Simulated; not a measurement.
Single-point calculation of ThCo (part 1 of 2)

ThCo (Cmcm, 4 atoms in the cell), computed with DFT, r2SCAN, plane waves, PAW, spin-polarised.

The structure was built on a prototype by a generator; it need not be a known phase. Figures and captions count atoms from 1; the log counts them from 0 in places.

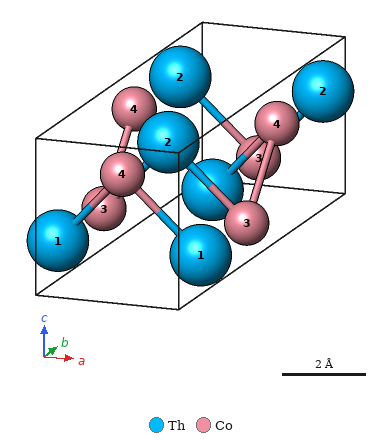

Fig. 1: The structure (ball-and-stick view of the cell 2 times as large as that of the calculation, set on its symmetry axes, seen slightly off an axis; atoms are numbered from 1 in the order of the input). An atom can appear more than once, as a periodic image. Near neighbours in the periodic cell (some may lie outside the picture): Th has 4 Co at 2.73 Å; Co has 2 Co at 2.84 Å and 4 Th at 2.73 Å.

### Input
```yaml
crystal:
  lattice:
    - [1.8452652331, -5.6297487795, 0.0]
    - [1.8452652331, 5.6297487795, 0.0]
    - [0.0, 0.0, 3.9285437156]
  atoms:
    - { symbol: Th, position: [0.8675458734, 0.1324541266, 0.25], spin: 0.2 }
    - { symbol: Th, position: [0.1324541266, 0.8675458734, 0.75], spin: 0.2 }
    - { symbol: Co, position: [0.5912183097, 0.4087816903, 0.25], spin: 0.2 }
    - { symbol: Co, position: [0.4087816903, 0.5912183097, 0.75], spin: 0.2 }
basis:
  ecutwfc: 500
  ecutrho_ratio: 4
kpoints:
  mp_grid: { grid: [10, 10, 8], shift: [0.5, 0.5, 0.5] }
hamiltonian:
  xc: r2scan
scf:
  occupations: { method: tetrahedron_uncorrected }
output:
  forces: true
  stress: true
  write_density: true
  write_potential: true
  elf: true
  volumetric_format: npy
magnetization:
  spin_polarized: true
```

Hardware: 4 threads of Arm Neoverse V2, 24 GiB of memory available, shared host.

Run as:
```bash
dft run input.yaml --threads 4 --pin off --max-ram 8192MiB --backend cpu --events-out ev --progress --plain --runs-dir out
```

### What the program printed
```
Engine: dft, aarch64-unknown-linux-gnu
Pseudopotentials: kind: paw
Pseudopotential: Th, paw, valence charge 12, recommended cutoff 500 eV (meta_gga), Th.paw
Pseudopotential: Co, paw, valence charge 17, recommended cutoff 500 eV (meta_gga), Co.paw
Functional definition: r2SCAN
  parameter k0 = 0.174
  parameter k1 = 0.065
  parameter a1 = 4.9479
  exchange = r2scan_x(k0 = k0, k1 = k1, a1 = a1)
  correlation = r2scan_c
Crystal: 4 atoms, lattice volume = 81.622 Å³
Basis set: ecut = 500 eV, 2061 PW (Γ), exchange–correlation on 180×180×120 points (64 copies of the dense FFT grid, shifted against one another)
Bands: 36, of which v1, the nominal top of the filled ones, is band 29 counted from 1 (28 counted from 0)
Symmetry: 8 space group operations
Space group: Cmcm (ITA 63), of the structure as read, at distance tolerance 4.3e-5 Å
Magnetic group: BNS 63.457 (UNI 555), of the structure as read, at distance tolerance 4.3e-5 Å
k-points: 120 of 800
Non-local potential: Th, projectors of the file, l = 0: 3, l = 1: 2, l = 2: 2, l = 3: 3
Non-local potential: Co, projectors of the file, l = 0: 3, l = 1: 2, l = 2: 3, l = 3: 1
PAW form: soft (Blöchl's): semilocal exchange-correlation on the pseudo side does not see the compensation charge
PAW frozen core: Th, regenerated for the run's functional (the file was generated under x = pbe(κ = 0.804, μ = 0.2195149727645171), c = pbe(β = 0.06672455060314922))
PAW frozen core: Co, regenerated for the run's functional (the file was generated under x = pbe(κ = 0.804, μ = 0.2195149727645171), c = pbe(β = 0.06672455060314922))
PAW one-centre angular grid: Th, 974 points (default); XC on 160 Gauss nodes
PAW one-centre angular grid: Co, 590 points (default); XC on 160 Gauss nodes
Initial density: superposition of atomic densities (chi_scale 0.1, normalization cell)
Starting moments: Σ|m| = 0.8 μB on 4 of 4 sites
Initial wavefunctions: pseudopotential atomic-orbital guess
Functional: x = r2scan, c = r2scan; τ floored in thin density (d = 2e-4 eV/Å³)
SCF iter   1: F=—  HF=-36757.485554 eV  |F-HF|=—  |Δ(HF+E_count)|=         —  Δρ=1.25e-1 (↑1.06e-1 ↓1.25e-1)  dr2=4.76e1  dr2_τ=1.51e-1  dr2_m=9.02e-2  M=0.129 μB ∫|m|=0.129 μB  β_m=0.30  ethr=3.10e-3  ⟨swp⟩=6.5  Hψ=35429  notcnv=0
preconditioner: auto → Kerker (q_TF=auto, 2.577 Å⁻¹)  [metal: no gap  n_scr=26 (ndim 8)  ℏωp=25.3 eV  f_vac=0.000]
spin=Collinear: Kerker preconditioning applied to the charge; magnetization (m = ρ↑ − ρ↓) channel mixes plain (no charge-response kernel on spin).
SCF iter   2: F=—  HF=-36754.430596 eV  |F-HF|=—  |Δ(HF+E_count)|=    3.05e0  Δρ=8.94e-2 (↑8.94e-2 ↓8.10e-2)  dr2=1.20e1  dr2_τ=4.50e-2  dr2_m=2.15e-2  M=0.166 μB ∫|m|=0.185 μB  β_m=0.30  ethr=3.10e-3  ⟨swp⟩=4.0  Hψ=22800  notcnv=0  defer=392  κ⁻¹=1.0e0(r=1)
SCF iter   3: F=—  HF=-36753.480530 eV  |F-HF|=—  |Δ(HF+E_count)|=   9.50e-1  Δρ=3.42e-2 (↑2.71e-2 ↓3.42e-2)  dr2=6.12e0  dr2_τ=9.70e-2  dr2_m=2.49e-2  M=0.097 μB ∫|m|=0.114 μB  β_m=0.30  ethr=3.10e-3  ⟨swp⟩=2.9  Hψ=19166  notcnv=0  defer=414  κ⁻¹=6.8e-4(r=2)
SCF iter   4: F=—  HF=-36754.431508 eV  |F-HF|=—  |Δ(HF+E_count)|=   9.51e-1  Δρ=1.10e-1 (↑1.10e-1 ↓1.07e-1)  dr2=3.61e1  dr2_τ=1.22e-1  dr2_m=4.15e-3  M=0.134 μB ∫|m|=0.196 μB  β_m=0.30  ethr=3.10e-3  ⟨swp⟩=5.1  Hψ=19826  notcnv=0  defer=421  κ⁻¹=3.2e-5(r=3)
SCF iter   5: F=—  HF=-36752.735585 eV  |F-HF|=—  |Δ(HF+E_count)|=    1.70e0  Δρ=6.69e-3 (↑6.69e-3 ↓4.54e-3)  dr2=9.85e-2  dr2_τ=2.42e-1  dr2_m=8.44e-3  M=0.072 μB ∫|m|=0.137 μB  β_m=0.30  ethr=3.10e-3  ⟨swp⟩=4.3  Hψ=17291  notcnv=0  defer=410  κ⁻¹=2.2e-5(r=4)
SCF iter   6: F=—  HF=-36753.175170 eV  |F-HF|=—  |Δ(HF+E_count)|=   4.40e-1  Δρ=4.23e-2 (↑4.23e-2 ↓3.90e-2)  dr2=5.75e0  dr2_τ=1.49e-2  dr2_m=3.29e-3  M=0.071 μB ∫|m|=0.159 μB  β_m=0.30  ethr=1.70e-4  ⟨swp⟩=5.5  Hψ=19843  notcnv=0  defer=438  κ⁻¹=8.3e-6(r=5)
SCF iter   7: F=—  HF=-36752.810597 eV  |F-HF|=—  |Δ(HF+E_count)|=   3.65e-1  Δρ=7.15e-3 (↑3.23e-3 ↓7.15e-3)  dr2=7.73e-2  dr2_τ=2.26e-2  dr2_m=3.99e-3  M=0.049 μB ∫|m|=0.131 μB  β_m=0.30  ethr=1.70e-4  ⟨swp⟩=5.4  Hψ=20911  notcnv=0  defer=398  κ⁻¹=2.1e-6(r=6)
SCF iter   8: F=—  HF=-36752.825503 eV  |F-HF|=—  |Δ(HF+E_count)|=   1.49e-2  Δρ=6.29e-3 (↑2.93e-3 ↓6.29e-3)  dr2=5.58e-2  dr2_τ=8.44e-4  dr2_m=2.70e-3  M=0.041 μB ∫|m|=0.125 μB  β_m=0.30  ethr=1.33e-4  ⟨swp⟩=2.1  Hψ=9902  notcnv=0  defer=386  κ⁻¹=2.9e-7(r=7)
SCF iter   9: F=—  HF=-36752.830416 eV  |F-HF|=—  |Δ(HF+E_count)|=   4.91e-3  Δρ=1.67e-3 (↑1.67e-3 ↓1.50e-3)  dr2=5.94e-4  dr2_τ=1.53e-4  dr2_m=1.79e-3  M=0.035 μB ∫|m|=0.121 μB  β_m=0.30  ethr=9.63e-5  ⟨swp⟩=2.4  Hψ=12413  notcnv=0  defer=386  κ⁻¹=4.3e-8(r=8)
SCF iter  10: F=—  HF=-36752.831194 eV  |F-HF|=—  |Δ(HF+E_count)|=   7.78e-4  Δρ=1.46e-3 (↑1.22e-3 ↓1.46e-3)  dr2=3.14e-4  dr2_τ=4.77e-5  dr2_m=1.29e-3  M=0.029 μB ∫|m|=0.116 μB  β_m=0.45  ethr=1.02e-6  ⟨swp⟩=4.1  Hψ=16209  notcnv=0  defer=397
Mixer restart at iter 10: flushing history
spin-set hold released at iteration 10 (site moments contracting): the magnetisation degrees of freedom join the quasi-Newton model from the next iteration; the mixer history was flushed
SCF iter  11: F=—  HF=-36752.831342 eV  |F-HF|=—  |Δ(HF+E_count)|=   1.48e-4  Δρ=1.22e-3 (↑6.95e-4 ↓1.22e-3)  dr2=3.28e-4  dr2_τ=2.59e-5  dr2_m=6.45e-4  M=0.023 μB ∫|m|=0.111 μB  β_m=0.61  ethr=5.41e-7  ⟨swp⟩=2.7  Hψ=11059  notcnv=0  defer=387  κ⁻¹=1.0e0(r=1)
SCF iter  12: F=—  HF=-36752.831526 eV  |F-HF|=—  |Δ(HF+E_count)|=   1.84e-4  Δρ=7.83e-4 (↑7.83e-4 ↓1.57e-4)  dr2=5.01e-4  dr2_τ=3.67e-6  dr2_m=1.09e-4  M=0.015 μB ∫|m|=0.102 μB  β_m=0.30  ethr=5.41e-7  ⟨swp⟩=3.0  Hψ=14871  notcnv=0  defer=388  κ⁻¹=1.6e-1(r=2)
SCF iter  13: F=—  HF=-36752.831593 eV  |F-HF|=—  |Δ(HF+E_count)|=   6.76e-5  Δρ=2.65e-4 (↑2.65e-4 ↓1.02e-4)  dr2=6.02e-5  dr2_τ=2.69e-7  dr2_m=1.57e-5  M=0.008 μB ∫|m|=0.093 μB  β_m=0.30  ethr=5.41e-7  ⟨swp⟩=3.4  Hψ=13514  notcnv=0  defer=391  κ⁻¹=2.6e-3(r=3)
SCF iter  14: F=—  HF=-36752.831681 eV  |F-HF|=—  |Δ(HF+E_count)|=   8.71e-5  Δρ=2.96e-4 (↑2.96e-4 ↓1.06e-4)  dr2=6.76e-5  dr2_τ=3.32e-7  dr2_m=1.76e-5  M=0.005 μB ∫|m|=0.083 μB  β_m=0.30  ethr=1.04e-7  ⟨swp⟩=3.2  Hψ=13751  notcnv=0  defer=395  κ⁻¹=8.7e-4(r=4)
SCF iter  15: F=—  HF=-36752.831719 eV  |F-HF|=—  |Δ(HF+E_count)|=   3.85e-5  Δρ=2.59e-4 (↑2.59e-4 ↓1.03e-4)  dr2=3.92e-5  dr2_τ=3.25e-7  dr2_m=1.76e-5  M=0.004 μB ∫|m|=0.076 μB  β_m=0.30  ethr=1.04e-7  ⟨swp⟩=2.6  Hψ=12313  notcnv=0  defer=388  κ⁻¹=8.4e-5(r=5)
SCF iter  16: F=—  HF=-36752.831813 eV  |F-HF|=—  |Δ(HF+E_count)|=   9.40e-5  Δρ=1.71e-4 (↑6.34e-5 ↓1.71e-4)  dr2=3.47e-5  dr2_τ=1.35e-7  dr2_m=3.38e-6  M=0.003 μB ∫|m|=0.046 μB  β_m=0.30  ethr=6.75e-8  ⟨swp⟩=4.5  Hψ=20046  notcnv=0  defer=392  κ⁻¹=2.5e-6(r=6)
SCF iter  17: F=—  HF=-36752.831824 eV  |F-HF|=—  |Δ(HF+E_count)|=   1.14e-5  Δρ=1.02e-4 (↑3.06e-5 ↓1.02e-4)  dr2=8.27e-6  dr2_τ=2.51e-8  dr2_m=2.26e-6  M=0.002 μB ∫|m|=0.039 μB  β_m=0.30  ethr=5.98e-8  ⟨swp⟩=2.5  Hψ=12138  notcnv=0  defer=387  κ⁻¹=2.2e-6(r=7)
SCF iter  18: F=—  HF=-36752.831838 eV  |F-HF|=—  |Δ(HF+E_count)|=   1.39e-5  Δρ=9.39e-5 (↑9.39e-5 ↓3.25e-5)  dr2=7.29e-6  dr2_τ=4.75e-8  dr2_m=1.23e-6  M=0.002 μB ∫|m|=0.029 μB  β_m=0.30  ethr=1.43e-8  ⟨swp⟩=3.9  Hψ=16040  notcnv=0  defer=392  κ⁻¹=2.1e-6(r=8)
SCF iter  19: F=—  HF=-36752.831849 eV  |F-HF|=—  |Δ(HF+E_count)|=   1.03e-5  Δρ=1.11e-4 (↑1.11e-4 ↓5.64e-5)  dr2=1.71e-5  dr2_τ=5.02e-8  dr2_m=8.15e-7  M=0.001 μB ∫|m|=0.021 μB  β_m=0.30  ethr=1.26e-8  ⟨swp⟩=3.4  Hψ=14287  notcnv=0  defer=392  κ⁻¹=2.2e-6(r=8)
SCF iter  20: F=—  HF=-36752.831853 eV  |F-HF|=—  |Δ(HF+E_count)|=   4.66e-6  Δρ=4.26e-5 (↑4.26e-5 ↓1.62e-5)  dr2=1.25e-6  dr2_τ=5.90e-9  dr2_m=5.23e-7  M=0.001 μB ∫|m|=0.016 μB  β_m=0.30  ethr=1.26e-8  ⟨swp⟩=3.0  Hψ=13401  notcnv=0  defer=394  κ⁻¹=4.9e-6(r=8)
SCF iter  21: F=—  HF=-36752.831859 eV  |F-HF|=—  |Δ(HF+E_count)|=   6.21e-6  Δρ=5.90e-5 (↑3.69e-5 ↓5.90e-5)  dr2=5.88e-6  dr2_τ=1.52e-8  dr2_m=1.09e-7  M=0.001 μB ∫|m|=0.006 μB  β_m=0.70  ethr=2.15e-9  ⟨swp⟩=4.8  Hψ=21261  notcnv=0  defer=394  κ⁻¹=1.0e-5(r=8)
SCF iter  22: F=—  HF=-36752.831860 eV  |F-HF|=—  |Δ(HF+E_count)|=   5.41e-7  Δρ=2.73e-5 (↑2.23e-5 ↓2.73e-5)  dr2=1.70e-6  dr2_τ=2.66e-9  dr2_m=5.41e-9  M=0.000 μB ∫|m|=0.002 μB  β_m=0.30  ethr=2.15e-9  ⟨swp⟩=3.9  Hψ=16684  notcnv=0  defer=390  κ⁻¹=6.7e-6(r=8)
iter 23 did not close the SCF: its close was put off for a magnetic moment that had not settled (scf_convergence_deferred on its scf_iter line)
SCF iter  23: F=-36752.831860 eV  HF=-36752.831860 eV  |F-HF|=8.03e-9  |Δ(HF+E_count)|=   1.44e-7  Δρ=2.72e-6 (↑1.21e-6 ↓2.72e-6)  dr2=7.25e-9  dr2_τ=8.04e-11  dr2_m=1.60e-9  M=0.000 μB ∫|m|=0.001 μB  β_m=0.30  ethr=1.72e-10  ⟨swp⟩=15.3  Hψ=69880  notcnv=0  κ⁻¹=1.5e-5(r=8)
iter 24 did not close the SCF: its close was put off for a magnetic moment that had not settled (scf_convergence_deferred on its scf_iter line)
SCF iter  24: F=-36752.831860 eV  HF=-36752.831860 eV  |F-HF|=2.28e-9  |Δ(HF+E_count)|=   4.28e-8  Δρ=8.29e-7 (↑7.08e-7 ↓8.29e-7)  dr2=3.83e-10  dr2_τ=4.08e-11  dr2_m=2.88e-10  M=0.000 μB ∫|m|=0.000 μB  β_m=0.30  ethr=1.25e-11  ⟨swp⟩=6.0  Hψ=60020  notcnv=0  κ⁻¹=2.2e-6(r=8)
iter 25 did not close the SCF: its close was put off for a magnetic moment that had not settled (scf_convergence_deferred on its scf_iter line)
SCF iter  25: F=-36752.831860 eV  HF=-36752.831860 eV  |F-HF|=7.79e-10  |Δ(HF+E_count)|=   2.94e-9  Δρ=7.03e-7 (↑7.03e-7 ↓4.85e-7)  dr2=3.45e-10  dr2_τ=9.60e-12  dr2_m=1.74e-10  M=-0.000 μB ∫|m|=0.000 μB  β_m=1.20  ethr=1.00e-12  ⟨swp⟩=5.6  Hψ=51506  notcnv=0  κ⁻¹=1.2e-6(r=8)
SCF iter  26: F=-36752.831860 eV  HF=-36752.831860 eV  |F-HF|=7.28e-11  |Δ(HF+E_count)|=   1.58e-9  Δρ=2.76e-7 (↑2.20e-7 ↓2.76e-7)  dr2=1.64e-10  dr2_τ=1.50e-12  dr2_m=2.78e-12  M=-0.000 μB ∫|m|=0.000 μB  ethr=1.00e-12  ⟨swp⟩=5.3  Hψ=53904  notcnv=0
SCF 1 converged in 26 iterations: F = -36752.831860 eV  dr2 = 1.64e-10
  greatest PAW one-centre occupation: 1.003 electrons in one spin orbital (limit 2), on the Co atom at site 3 (counted from 0), in its partial waves of l = 1
```

Timing: the run behind this (4 atoms in its input) took 77 s of wall time on 4 threads of Arm Neoverse V2. The machine was shared, so the time is rough. The program was a development build.
